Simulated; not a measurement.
# ZrN/MoS₂/NbN, plane by plane

A film of MoS₂ between ZrN and NbN, with empty space beyond the electrodes. The atoms were relaxed with PBE with D3(BJ) dispersion.

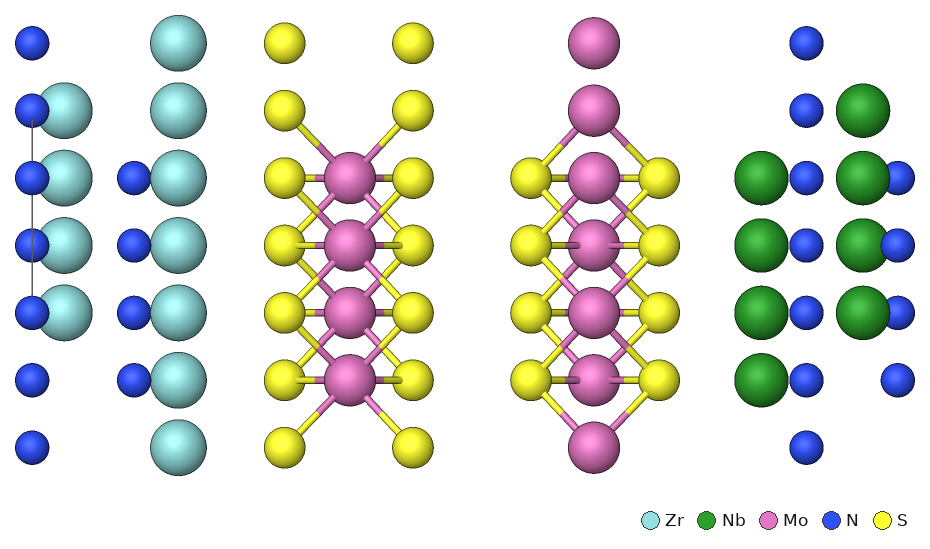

Left to right the picture shows four planes of ZrN, six planes that each hold Mo or S, and four planes of NbN. From its first to its last plane the MoS₂ film measures 9.04 Å. Next to it the electrodes' nearest planes stand 2.56 Å away on the left and 2.47 Å on the right. To share one net in the plane, the materials are stretched (+) or compressed (−) along the interface: MoS₂ by +2.6 % and NbN by +4.1 %.

| plane | atoms | distance to the next (Å) |
| --- | --- | --- |
| 1 | 1 N | 0.77 |
| 2 | 1 Zr | 1.69 |
| 3 | 1 N | 1.07 |
| 4 | 1 Zr | 2.56 |
| 5 | 1 S | 1.57 |
| 6 | 1 Mo | 1.52 |
| 7 | 1 S | 2.85 |
| 8 | 1 S | 1.52 |
| 9 | 1 Mo | 1.57 |
| 10 | 1 S | 2.47 |
| 11 | 1 Nb | 1.09 |
| 12 | 1 N | 1.37 |
| 13 | 1 Nb | 0.84 |
| 14 | 1 N |  |

Run time: 46 s on 4 threads of Arm Neoverse V2, shared host (relaxation of atoms, PBE+D3(BJ), ZrNbMoS2N2, 14 atoms, k-mesh 8×8×1, cutoff 420 eV).
